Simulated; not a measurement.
**Geometry relaxation of CH2ClF2Si**

The run: geometry relaxation of CH2ClF2Si, multiplicity 2. Method and program: UKS CAM-B3LYP-D4/def2-SVP.

Figures and captions count atoms from 1; the log counts them from 0 in places.

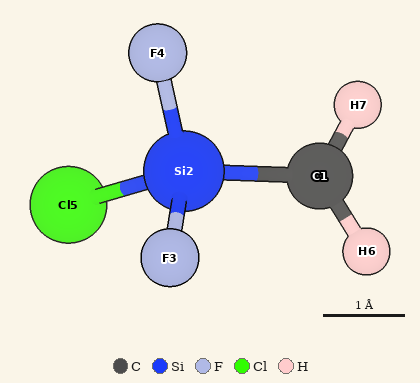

Fig. 1: The input geometry (ball-and-stick view, seen at a tilt; atoms are numbered from 1 in the order of the input).

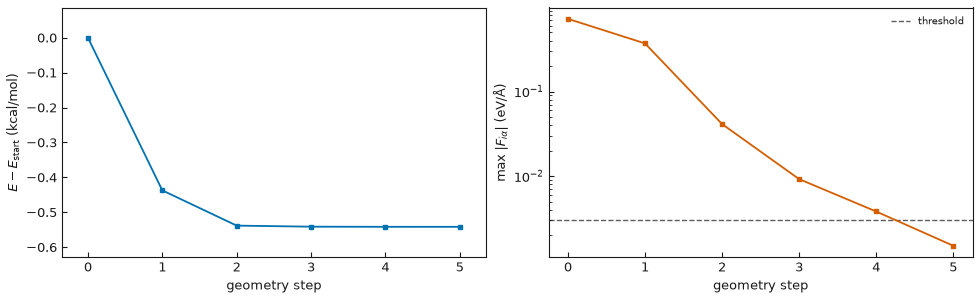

Fig. 2: Progress of the relaxation, step by step (the first geometry is step 0 here and step 1 in the log).

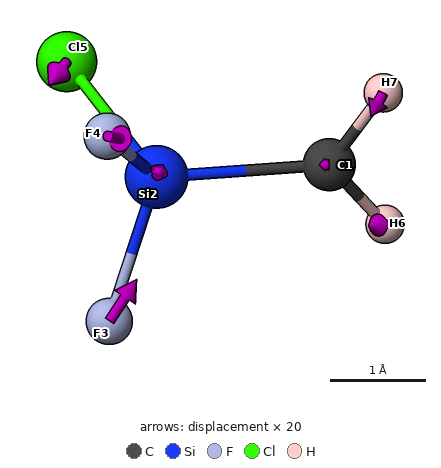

Fig. 3: The starting structure with the displacements as pink arrows, magnified 20 times (ball-and-stick view, seen at a tilt). The two geometries are laid on each other by the best rigid fit. F3 moves most after the best rigid fit: 0.027 Å. Largest moves by element: F 0.027 Å, Cl 0.021 Å, H 0.015 Å, Si 0.010 Å, C 0.006 Å. Among the contacts that change: Si2–F3 1.623 → 1.603 Å, Si2–Cl5 2.058 → 2.038 Å, C1–Si2 1.826 → 1.816 Å, C1–H6 1.102 → 1.094 Å. After 5 geometry steps the energy has fallen by 0.54 kcal/mol. Largest force component: 0.72 eV/Å at the start, 0.0015 eV/Å at the end. (Atoms are counted from 1 in the order of the input.)

These pictures come from the run below.

### The input
```yaml
crystal:
  periodic: [false, false, false]
  atoms:
    - { symbol: C, position_ang: [0.342088, 0.210142, 1.077599] }
    - { symbol: Si, position_ang: [-0.251892, -0.205153, -0.598886] }
    - { symbol: F, position_ang: [-0.044749, -1.78227, -0.919393] }
    - { symbol: F, position_ang: [-1.834117, 0.119984, -0.752969] }
    - { symbol: Cl, position_ang: [0.743618, 0.858408, -2.051941] }
    - { symbol: H, position_ang: [1.197865, -0.308905, 1.539886] }
    - { symbol: H, position_ang: [-0.091414, 1.039894, 1.659904] }
magnetization:
  spin_polarized: true
  initial_magnetization: 1
basis:
  gaussian: { orbitals: def2-SVP }
hamiltonian:
  xc: { name: CAM-B3LYP }
  dispersion: d4
output:
  forces: true
relax:
  f_tol: 0.003
  max_steps: 120
```

Launch command:
```bash
dft run input.yaml --threads 1 --pin off --max-ram 2560MiB --backend cpu --events-out ev --progress --plain --runs-dir out
```

### The program's output
```
The last accepted step is kept in [file] (removed where the run ends without a failure and the disk answers)
Engine: dft, x86_64-unknown-linux-gnu
Functional definition: CAM-B3LYP
  parameter alpha = 0.19
  parameter beta = 0.46
  parameter omega = 0.33/bohr
  parameter ac = 0.81
  exchange = (1 - alpha - beta)*b88_x + beta*b88_x_sr(omega) + alpha*exact_x + beta*exact_x_lr(omega)
  correlation = (1 - ac)*vwn5_c + ac*lyp_c
889 factors; integrals over basis functions are off by at most 4.2e-4 eV
289 factors; integrals over basis functions are off by at most 6.5e-7 eV
mean field evaluation 1: about -26890.2629 eV, gradient 3.2e1 eV
mean field evaluation 2: about -26889.7551 eV, gradient 3.7e1 eV
mean field evaluation 4: about -26894.0554 eV, gradient 8.2e-1 eV
mean field evaluation 8: about -26894.0669 eV, gradient 2.9e-2 eV
mean field evaluation 16: about -26894.0669 eV, gradient 4.9e-5 eV
mean field -26894.06692183 eV, -988.3387299241 hartree, gradient 4.9e-5 eV, S^2 0.753222; 0 other end points of the search recorded, 0 dependent functions left out
the calculation of the forces begins
reference -26894.06702659 eV, -988.3387337737 hartree; 29, 28 occupied and 59, 60 virtual orbitals, 889 factors
relax step   1: F+E_penalty+E_count = -26894.21310542 eV  Δ(F+E_penalty+E_count) = +0.000e0 eV  max|allowed force component| = 7.219e-1 eV/Å  Δτ_max = 0.0000 Å  (30 SCF iters, accepted)
these checks for a lower state are left out or cut short: starts, cluster_reference, orbital_swaps, neighbouring_geometries, increment
889 factors; integrals over basis functions are off by at most 4.2e-4 eV
289 factors; integrals over basis functions are off by at most 6.4e-7 eV
mean field -26894.08548910 eV, -988.3394122586 hartree, gradient 5.7e-5 eV, S^2 0.753147; 0 other end points of the search recorded, 0 dependent functions left out
the calculation of the forces begins
reference -26894.08559342 eV, -988.3394160923 hartree; 29, 28 occupied and 59, 60 virtual orbitals, 889 factors
relax step   2: F+E_penalty+E_count = -26894.23206162 eV  Δ(F+E_penalty+E_count) = -1.896e-2 eV  max|allowed force component| = 3.702e-1 eV/Å  Δτ_max = 0.0210 Å  (31 SCF iters, accepted)
these checks for a lower state are left out or cut short: starts, cluster_reference, orbital_swaps, neighbouring_geometries, increment
889 factors; integrals over basis functions are off by at most 4.2e-4 eV
289 factors; integrals over basis functions are off by at most 6.3e-7 eV
mean field -26894.08973315 eV, -988.3395682244 hartree, gradient 5.6e-5 eV, S^2 0.753120; 0 other end points of the search recorded, 0 dependent functions left out
the calculation of the forces begins
reference -26894.08983739 eV, -988.3395720554 hartree; 29, 28 occupied and 59, 60 virtual orbitals, 889 factors
relax step   3: F+E_penalty+E_count = -26894.23644193 eV  Δ(F+E_penalty+E_count) = -4.380e-3 eV  max|allowed force component| = 4.128e-2 eV/Å  Δτ_max = 0.0136 Å  (31 SCF iters, accepted)
these checks for a lower state are left out or cut short: starts, cluster_reference, orbital_swaps, neighbouring_geometries, increment
889 factors; integrals over basis functions are off by at most 4.1e-4 eV
289 factors; integrals over basis functions are off by at most 6.3e-7 eV
mean field evaluation 32: about -26894.0899 eV, gradient 1.5e-5 eV
mean field -26894.08988433 eV, -988.3395737804 hartree, gradient 1.5e-5 eV, S^2 0.753121; 0 other end points of the search recorded, 0 dependent functions left out
the calculation of the forces begins
reference -26894.08998862 eV, -988.3395776128 hartree; 29, 28 occupied and 59, 60 virtual orbitals, 889 factors
relax step   4: F+E_penalty+E_count = -26894.23657434 eV  Δ(F+E_penalty+E_count) = -1.324e-4 eV  max|allowed force component| = 9.232e-3 eV/Å  Δτ_max = 0.0047 Å  (28 SCF iters, accepted)
these checks for a lower state are left out or cut short: starts, cluster_reference, orbital_swaps, neighbouring_geometries, increment
889 factors; integrals over basis functions are off by at most 4.1e-4 eV
289 factors; integrals over basis functions are off by at most 6.3e-7 eV
mean field -26894.08989141 eV, -988.3395740404 hartree, gradient 2.6e-5 eV, S^2 0.753122; 0 other end points of the search recorded, 0 dependent functions left out
the calculation of the forces begins
reference -26894.08999570 eV, -988.3395778729 hartree; 29, 28 occupied and 59, 60 virtual orbitals, 889 factors
relax step   5: F+E_penalty+E_count = -26894.23659072 eV  Δ(F+E_penalty+E_count) = -1.638e-5 eV  max|allowed force component| = 3.827e-3 eV/Å  Δτ_max = 0.0011 Å  (25 SCF iters, accepted)
these checks for a lower state are left out or cut short: starts, cluster_reference, orbital_swaps, neighbouring_geometries, increment
889 factors; integrals over basis functions are off by at most 4.1e-4 eV
289 factors; integrals over basis functions are off by at most 6.3e-7 eV
mean field -26894.08988829 eV, -988.3395739259 hartree, gradient 1.2e-5 eV, S^2 0.753122; 0 other end points of the search recorded, 0 dependent functions left out
the calculation of the forces begins
reference -26894.08999258 eV, -988.3395777585 hartree; 29, 28 occupied and 59, 60 virtual orbitals, 889 factors
relax step   6: F+E_penalty+E_count = -26894.23659316 eV  Δ(F+E_penalty+E_count) = -2.442e-6 eV  max|allowed force component| = 1.507e-3 eV/Å  Δτ_max = 0.0006 Å  (24 SCF iters, accepted)
889 factors; integrals over basis functions are off by at most 4.1e-4 eV
289 factors; integrals over basis functions are off by at most 6.3e-7 eV
mean field -26894.08988829 eV, -988.3395739259 hartree, gradient 1.2e-5 eV, S^2 0.753122; 1 other end points of the search recorded, 0 dependent functions left out
the calculation of the forces begins
reference -26894.08999258 eV, -988.3395777585 hartree; 29, 28 occupied and 59, 60 virtual orbitals, 889 factors
Total energy: -26894.23669745 eV, -988.3449690630 hartree
Atom 0 at     0.340040     0.209197     1.072225 Å, force    -0.000968    -0.000473    -0.000292 eV/Å
Atom 1 at    -0.244825    -0.197757    -0.598545 Å, force    -0.001035    -0.000748    -0.000517 eV/Å
Atom 2 at    -0.041991    -1.757516    -0.908714 Å, force     0.001507     0.000061     0.000577 eV/Å
Atom 3 at    -1.809298     0.119741    -0.746069 Å, force     0.000265     0.001320     0.000433 eV/Å
Atom 4 at     0.728438     0.843968    -2.055425 Å, force    -0.000147    -0.000134    -0.000092 eV/Å
Atom 5 at     1.183444    -0.311589     1.534883 Å, force    -0.000083     0.000175    -0.000165 eV/Å
Atom 6 at    -0.094410     1.026057     1.655845 Å, force     0.000461    -0.000201     0.000057 eV/Å
Dipole moment:     0.202794     0.155179     0.415926 e Å
```

### Trajectory as extended XYZ (Å, eV, eV/Å), 6 frames, from step=1 to step=6
```
7
Properties=species:S:1:pos:R:3:forces:R:3 step=1 energy=-26894.21310
C     0.3421    0.2101    1.0776    0.0061   0.0012   0.0571
Si   -0.2519   -0.2052   -0.5989   -0.2734  -0.2332  -0.2354
F    -0.0447   -1.7823   -0.9194   -0.1099   0.7219   0.1414
F    -1.8341    0.1200   -0.7530    0.7210  -0.1650   0.0626
Cl    0.7436    0.8584   -2.0519   -0.2227  -0.2341   0.2611
H     1.1979   -0.3089    1.5399   -0.2351   0.1366  -0.1284
H    -0.0914    1.0399    1.6599    0.1140  -0.2273  -0.1584
7
Properties=species:S:1:pos:R:3:forces:R:3 step=2 energy=-26894.23206
C     0.3394    0.2078    1.0773   -0.0037   0.0013  -0.0333
Si   -0.2447   -0.1981   -0.5977   -0.2959  -0.2740  -0.0433
F    -0.0406   -1.7665   -0.9165   -0.0566   0.3673   0.0957
F    -1.8185    0.1226   -0.7516    0.3702  -0.0861   0.0545
Cl    0.7286    0.8438   -2.0511    0.0201   0.0210  -0.0217
H     1.1893   -0.3092    1.5369   -0.0600   0.0298  -0.0228
H    -0.0921    1.0317    1.6569    0.0259  -0.0593  -0.0293
7
Properties=species:S:1:pos:R:3:forces:R:3 step=3 energy=-26894.23644
C     0.3422    0.2113    1.0702   -0.0120  -0.0098  -0.0064
Si   -0.2430   -0.1961   -0.6001   -0.0413  -0.0408   0.0299
F    -0.0423   -1.7577   -0.9063    0.0054   0.0267  -0.0070
F    -1.8091    0.1194   -0.7431    0.0262   0.0042  -0.0098
Cl    0.7289    0.8445   -2.0565    0.0060   0.0075  -0.0228
H     1.1815   -0.3136    1.5348    0.0125   0.0011   0.0073
H    -0.0968    1.0242    1.6552    0.0032   0.0112   0.0088
7
Properties=species:S:1:pos:R:3:forces:R:3 step=4 energy=-26894.23657
C     0.3396    0.2086    1.0730    0.0039   0.0051  -0.0081
Si   -0.2440   -0.1971   -0.5986   -0.0092  -0.0081  -0.0018
F    -0.0422   -1.7569   -0.9087    0.0062  -0.0028   0.0005
F    -1.8086    0.1196   -0.7458   -0.0022   0.0061   0.0007
Cl    0.7279    0.8436   -2.0570    0.0017   0.0012   0.0045
H     1.1834   -0.3118    1.5353   -0.0012   0.0002   0.0019
H    -0.0947    1.0260    1.6560    0.0008  -0.0017   0.0022
7
Properties=species:S:1:pos:R:3:forces:R:3 step=5 energy=-26894.23659
C     0.3401    0.2092    1.0724   -0.0008   0.0001  -0.0023
Si   -0.2445   -0.1975   -0.5986   -0.0038  -0.0032  -0.0006
F    -0.0421   -1.7574   -0.9087    0.0033   0.0000   0.0008
F    -1.8091    0.1196   -0.7459    0.0004   0.0030   0.0007
Cl    0.7283    0.8439   -2.0560    0.0002   0.0001   0.0012
H     1.1834   -0.3117    1.5351   -0.0007   0.0010   0.0000
H    -0.0947    1.0260    1.6559    0.0014  -0.0010   0.0003
7
Properties=species:S:1:pos:R:3:forces:R:3 step=6 energy=-26894.23659
C     0.3400    0.2092    1.0722   -0.0010  -0.0005  -0.0003
Si   -0.2448   -0.1978   -0.5985   -0.0010  -0.0007  -0.0005
F    -0.0420   -1.7575   -0.9087    0.0015   0.0001   0.0006
F    -1.8093    0.1197   -0.7461    0.0003   0.0013   0.0004
Cl    0.7284    0.8440   -2.0554   -0.0001  -0.0001  -0.0001
H     1.1834   -0.3116    1.5349   -0.0001   0.0002  -0.0002
H    -0.0944    1.0261    1.6558    0.0005  -0.0002   0.0001
```

### Results in brief

```tsv
quantity	value
outcome	converged
total energy	−26894.2367 eV
mean-field energy	−26894.0900 eV
⟨S²⟩	0.753
largest force (length of the vector) at the end	0.002 eV/Å
hardware	1 thread of AMD EPYC (Zen 3), 192 GiB of memory available, shared host
wall time	55 s
peak memory	0.31 GiB
```
